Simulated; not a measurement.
TiH$_{3}$BrClO$_{2}$F: nudged elastic band (part 2 of 2)

TiH$_{3}$BrClO$_{2}$F; RHF/def2-SVP. It belongs to a series of runs on one base structure; here: band between the two ends.

Geometry of the input (Å):
```
Ti 0.1248  -0.5877  -0.3347
F  -0.3273  -1.0359  1.2976
O  1.7989  -0.1323  -0.3599
H  2.4926  0.4678  -0.5837
O  -0.8857  0.7391  -0.7948
H  -1.6530  1.2717  -0.6425
Cl -0.2387  -2.3288  -1.6790
Br -3.0809  0.9430  2.2611
H  -2.0538  -0.0235  2.3189
```

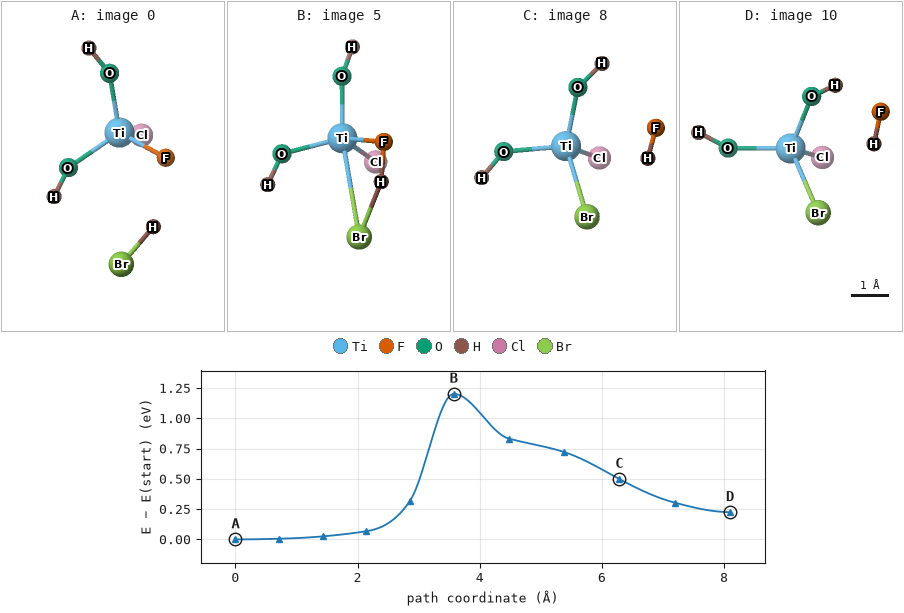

*Images of the last band (counted from 0; ball-and-stick, seen at a tilt) above the energy along the path; the line is a cubic interpolation that uses the forces.*

The highest image is number 5, 1.203 eV above the start and 0.978 eV above the end (the climbing image); the end lies 0.225 eV above the start. The path is 8.09 Å long. The band converged in 34 iterations.

```
Total energy: -112400.75947729 eV, -4130.6517228193 hartree
Atom 0 at    -0.183785    -0.171188    -0.096831 Å, force     0.002103     0.002464    -0.001299 eV/Å
Atom 1 at    -0.168783    -0.395568     1.850996 Å, force     0.003767    -0.000563    -0.001116 eV/Å
Atom 2 at     1.515069    -0.029663    -0.287789 Å, force    -0.000843    -0.006786     0.004275 eV/Å
Atom 3 at     2.362589    -0.376142    -0.526063 Å, force     0.000236     0.004518    -0.003035 eV/Å
Atom 4 at    -0.815818     1.296707    -0.758640 Å, force    -0.002868    -0.001619     0.001531 eV/Å
Atom 5 at    -1.712746     1.607064    -0.794284 Å, force     0.001846     0.000718    -0.001110 eV/Å
Atom 6 at    -0.695268    -1.970590    -1.267308 Å, force    -0.000247     0.000139     0.000136 eV/Å
Atom 7 at    -2.855135    -0.266243     1.357570 Å, force     0.001352    -0.000569     0.000305 eV/Å
Atom 8 at    -1.269222    -0.381077     2.005350 Å, force    -0.005346     0.001698     0.000313 eV/Å
Dipole moment:     0.725641     0.197327    -0.189045 e Å
this run last wrote the band of iteration 34 to [file]
```

## The last band as extended XYZ (Å, eV, eV/Å)
```
9
Properties=species:S:1:pos:R:3:forces:R:3 image=0 energy=-112401.96239
Ti    0.1248   -0.5877   -0.3347   -0.0157  -0.0092  -0.0113
F    -0.3273   -1.0359    1.2976    0.0004   0.0019   0.0029
O     1.7989   -0.1323   -0.3599    0.0004  -0.0035   0.0000
H     2.4926    0.4678   -0.5837    0.0047   0.0043  -0.0005
O    -0.8857    0.7391   -0.7948    0.0040   0.0017   0.0026
H    -1.6530    1.2717   -0.6425   -0.0001  -0.0015   0.0004
Cl   -0.2387   -2.3288   -1.6790    0.0058   0.0061   0.0059
Br   -3.0809    0.9430    2.2611    0.0015   0.0005   0.0014
H    -2.0538   -0.0235    2.3189   -0.0012  -0.0005  -0.0015
9
Properties=species:S:1:pos:R:3:forces:R:3 image=1 energy=-112401.95659
Ti    0.1656   -0.4957   -0.2684   -0.0001  -0.0031  -0.0012
F    -0.1923   -0.8212    1.4157   -0.0022  -0.0056  -0.0018
O     1.8611   -0.1777   -0.4526   -0.0002   0.0005   0.0020
H     2.5850    0.3342   -0.7774   -0.0023   0.0054   0.0021
O    -0.7790    0.8750   -0.7442   -0.0014  -0.0023  -0.0004
H    -1.5752    1.3775   -0.6490   -0.0008  -0.0032   0.0019
Cl   -0.4335   -2.2790   -1.4616    0.0040  -0.0020  -0.0049
Br   -3.3230    0.6152    2.1114    0.0026   0.0085   0.0028
H    -2.1318   -0.1150    2.3092    0.0003   0.0020  -0.0005
9
Properties=species:S:1:pos:R:3:forces:R:3 image=2 energy=-112401.93746
Ti    0.1784   -0.3642   -0.2145    0.0013  -0.0107   0.0014
F    -0.1065   -0.5687    1.5022   -0.0072  -0.0119  -0.0017
O     1.8746   -0.1749   -0.4985    0.0056  -0.0151   0.0105
H     2.6984    0.1164   -0.8544   -0.0003   0.0351  -0.0159
O    -0.7183    1.0223   -0.7434    0.0049  -0.0085  -0.0002
H    -1.5369    1.4965   -0.7295    0.0079  -0.0030   0.0015
Cl   -0.5853   -2.1820   -1.2476    0.0037  -0.0064  -0.0086
Br   -3.4643    0.2024    1.9709   -0.0068   0.0185   0.0108
H    -2.1633   -0.2345    2.2978   -0.0091   0.0019   0.0021
9
Properties=species:S:1:pos:R:3:forces:R:3 image=3 energy=-112401.89473
Ti    0.1481   -0.2119   -0.2187    0.0204  -0.0006  -0.0159
F    -0.0191   -0.4344    1.5131   -0.0017  -0.0096  -0.0162
O     1.8217    0.0329   -0.6049    0.0177  -0.0087  -0.0142
H     2.7059   -0.2979   -0.6307    0.0299   0.0237  -0.0150
O    -0.7797    1.1691   -0.7196    0.0040  -0.0152  -0.0018
H    -1.6492    1.5427   -0.7165    0.0087  -0.0040   0.0141
Cl   -0.6057   -2.0657   -1.1882    0.0121  -0.0063  -0.0044
Br   -3.3824   -0.0930    1.8039   -0.0467   0.0214   0.0350
H    -2.0627   -0.3285    2.2446   -0.0444  -0.0008   0.0183
9
Properties=species:S:1:pos:R:3:forces:R:3 image=4 energy=-112401.64400
Ti    0.0086   -0.1636   -0.1266    0.2226   0.0078  -0.0271
F    -0.0183   -0.3900    1.6392    0.1774  -0.0047  -0.2532
O     1.6822    0.0503   -0.4720    0.1885   0.0819  -0.2163
H     2.5059   -0.4052   -0.5295    0.1630  -0.0361  -0.0114
O    -0.8288    1.2530   -0.6915   -0.0103  -0.0352   0.0893
H    -1.7017    1.6065   -0.7835    0.0156   0.0078   0.0244
Cl   -0.6799   -1.9921   -1.1898    0.0061  -0.0150   0.0758
Br   -3.0520   -0.2762    1.5464   -0.2180  -0.0109   0.2225
H    -1.7392   -0.3695    2.0903   -0.5449   0.0044   0.0960
9
Properties=species:S:1:pos:R:3:forces:R:3 image=5 energy=-112400.75948
Ti   -0.1838   -0.1712   -0.0968    0.0021   0.0025  -0.0013
F    -0.1688   -0.3956    1.8510    0.0038  -0.0006  -0.0011
O     1.5151   -0.0297   -0.2878   -0.0008  -0.0068   0.0043
H     2.3626   -0.3761   -0.5261    0.0002   0.0045  -0.0030
O    -0.8158    1.2967   -0.7586   -0.0029  -0.0016   0.0015
H    -1.7127    1.6071   -0.7943    0.0018   0.0007  -0.0011
Cl   -0.6953   -1.9706   -1.2673   -0.0002   0.0001   0.0001
Br   -2.8551   -0.2662    1.3576    0.0014  -0.0006   0.0003
H    -1.2692   -0.3811    2.0053   -0.0053   0.0017   0.0003
9
Properties=species:S:1:pos:R:3:forces:R:3 image=6 energy=-112401.12970
Ti   -0.4053   -0.1845   -0.1365   -0.0457   0.0159  -0.0132
F    -0.0404   -0.2770    2.0845    0.0124  -0.0054   0.0666
O     1.3276   -0.1174   -0.1171   -0.0556  -0.0401   0.0165
H     2.1692   -0.4509   -0.3894   -0.0359   0.0120   0.0358
O    -0.8327    1.2998   -0.9203    0.0036   0.0148  -0.0365
H    -1.7064    1.6430   -1.0574   -0.0051   0.0046  -0.0408
Cl   -0.7179   -1.9273   -1.4707   -0.0041   0.0151  -0.0441
Br   -2.7178   -0.3491    1.0659    0.0317  -0.0209  -0.0625
H    -0.8994   -0.3233    2.4240    0.0986   0.0038   0.0782
9
Properties=species:S:1:pos:R:3:forces:R:3 image=7 energy=-112401.24014
Ti   -0.4769   -0.0992   -0.2414    0.0341   0.0035  -0.0087
F     0.0857   -0.6059    2.1321    0.0012  -0.0829   0.0046
O     1.2494    0.0545   -0.1287   -0.0570   0.0238  -0.0086
H     2.0513   -0.4039    0.0738   -0.0269   0.0310   0.0756
O    -0.8965    1.2729   -1.2041   -0.0084   0.0235  -0.0744
H    -1.7379    1.6596   -1.4042   -0.0200  -0.0061  -0.0459
Cl   -0.7557   -1.9646   -1.4049   -0.0064  -0.0044   0.0236
Br   -2.6158   -0.0473    1.1119    0.0302   0.0674   0.0195
H    -0.7268   -0.5529    2.5486    0.0532  -0.0557   0.0142
9
Properties=species:S:1:pos:R:3:forces:R:3 image=8 energy=-112401.46295
Ti   -0.5663   -0.0771   -0.4658   -0.0417   0.0004  -0.0915
F     0.2724   -0.8343    2.5325    0.0671  -0.1054   0.1175
O     1.0923    0.0973   -0.0275   -0.0362   0.0621   0.0229
H     1.8323   -0.3120    0.3987   -0.0815   0.0153   0.1038
O    -0.9302    1.2446   -1.5196   -0.0341   0.0022  -0.0826
H    -1.7190    1.7028   -1.7724    0.0030   0.0253  -0.0998
Cl   -0.8067   -2.0276   -1.4793   -0.0209  -0.0082  -0.0369
Br   -2.4118    0.1012    1.1373    0.0792   0.0433   0.0211
H    -0.5860   -0.5815    2.6790    0.0651  -0.0350   0.0454
9
Properties=species:S:1:pos:R:3:forces:R:3 image=9 energy=-112401.65819
Ti   -0.6816   -0.1329   -0.6226   -0.0378  -0.0109  -0.0410
F     0.5163   -0.8065    2.7749    0.0555  -0.0116   0.0248
O     0.8853    0.0932    0.0593   -0.0237   0.0160  -0.0081
H     1.4577   -0.2175    0.7503   -0.0791   0.0094   0.0751
O    -1.0551    1.1296   -1.7325   -0.0164   0.0051   0.0079
H    -1.4392    1.9412   -2.0248    0.0415   0.0367  -0.0708
Cl   -0.8139   -2.1235   -1.5803   -0.0049  -0.0151  -0.0158
Br   -2.3335    0.0076    1.1460    0.0220  -0.0147   0.0143
H    -0.3590   -0.5780    2.7127    0.0431  -0.0150   0.0137
9
Properties=species:S:1:pos:R:3:forces:R:3 image=10 energy=-112401.73740
Ti   -0.8188   -0.2240   -0.6852    0.0038  -0.0037  -0.0127
F     0.7044   -0.4651    2.8378   -0.0181   0.0037  -0.0032
O     0.7117   -0.0191    0.0659   -0.0046  -0.0060   0.0061
H     1.1508   -0.1353    0.9032    0.0024   0.0019   0.0021
O    -1.1736    1.1110   -1.7253   -0.0036  -0.0031   0.0071
H    -0.9238    1.9508   -2.0798    0.0026   0.0036  -0.0025
Cl   -0.8787   -2.1300   -1.8184   -0.0027   0.0070   0.0062
Br   -2.3920   -0.2970    1.1576    0.0011  -0.0029  -0.0023
H    -0.2031   -0.4780    2.8272    0.0191  -0.0005  -0.0007
```

## Key numbers

- outcome: converged
- highest image above the start: 1.203 eV
- highest image above the end: 0.978 eV
- hardware: 4 threads of AMD EPYC (Zen 5), 16 GiB of memory available, shared host
- wall time: 4.3 min (CPU time 16 min)
- peak memory: 0.46 GiB

## Notes

Whether the highest image is a saddle point, and of what order, was not checked.
